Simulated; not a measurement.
**BrF$_{2}$H$_{3}$Si$_{2}$ (SMILES F[Si](F)([SiH3])Br): density, localisation and related maps**

```xyz
8

Br   -2.8063   -0.3802   -0.9625
F    -3.1050    0.5177    1.9994
F    -1.8561   -1.7188    1.6782
Si   -1.9921   -0.2198    1.0864
Si    0.0430    0.9081    1.1452
H     0.5257    0.9796    2.5528
H     1.0089    0.1549    0.2984
H    -0.1748    2.2752    0.5967
```

Geometry: PBE0-D3(BJ)/pcseg-1.

Level of theory: isolated molecule in a Gaussian basis; Kohn-Sham density functional theory, functional PBE0.

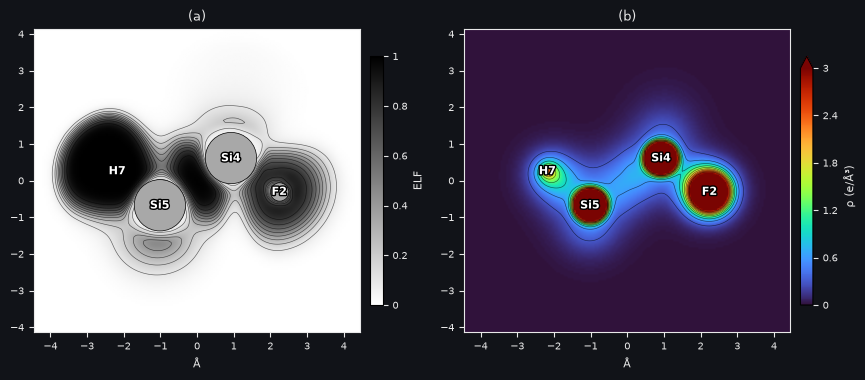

Figure 1. (a) ELF; (b) electron density on the plane of atoms Si4, Si5 and H7. Grey discs cover the atomic cores in the ELF map.

Describe what can be read from this map.

Answer. Atoms in the plane: F, Si and H. Si–F (1.62 Å): the density is about 1.1 e/Å³ at the midpoint; the ELF peaks at about 0.85 in the valence shell of F, 0.6 Å from its nucleus, and is about 0.55 at the midpoint. Si–Si (2.33 Å): the density is about 0.67 e/Å³ at the midpoint; the ELF peaks at about 1 between the atoms; a covalent bond. Si–H (1.49 Å): the density is about 0.81 e/Å³ at the midpoint; the ELF climbs to about 1 towards the hydrogen, as it does in any bond to H. The ELF also peaks beside F2, away from the bonds: lone-pair regions.

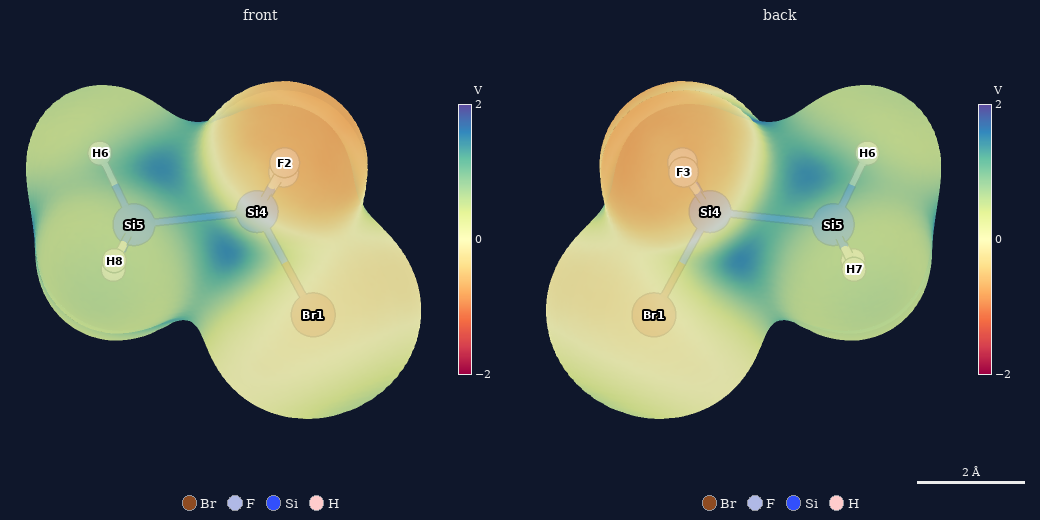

Figure 2. The electrostatic potential painted on the density surface at 0.002 e/bohr³, seen from the front and from behind; red is negative and blue positive.

Describe the electrostatic potential map.

Answer. The most negative region (about −0.7 V) lies over F2 and F3, the most positive (about +1.5 V) over Si4 and Si5. Br1 shows a σ-hole: about +0.6 V at the tip opposite its bond, against about −0.1 V on its flanks.

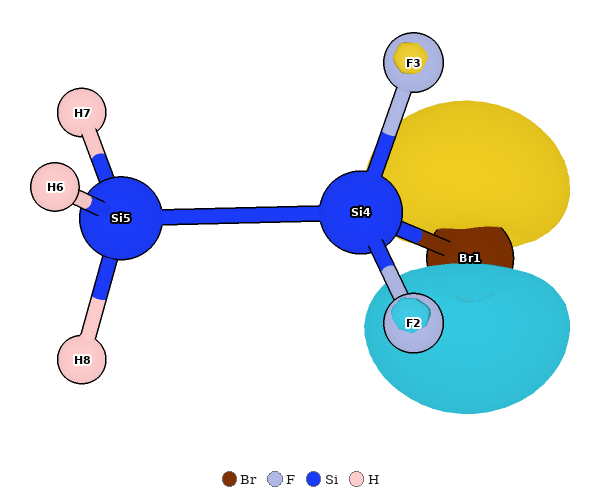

Figure 3. The HOMO−1 at ±0.2 Å⁻³ᐟ² (yellow and cyan are the two phases), seen from one side.

Where does this orbital lie, and at what energy?

Answer. It lies mainly on Br1 (about 90 %); largely a lone pair of Br1. Its energy is −9.15 eV.

Cost: the run behind this (8 atoms in its input) took 16 s of wall time on 2 threads of Intel Xeon Platinum 8259CL (Skylake/Cascade Lake). The command was `dft run input.yaml --threads 2 --pin off --max-ram 4350MiB --events-out events.jsonl --progress --plain --runs-dir runs`. The host was shared, and the program was a development build.
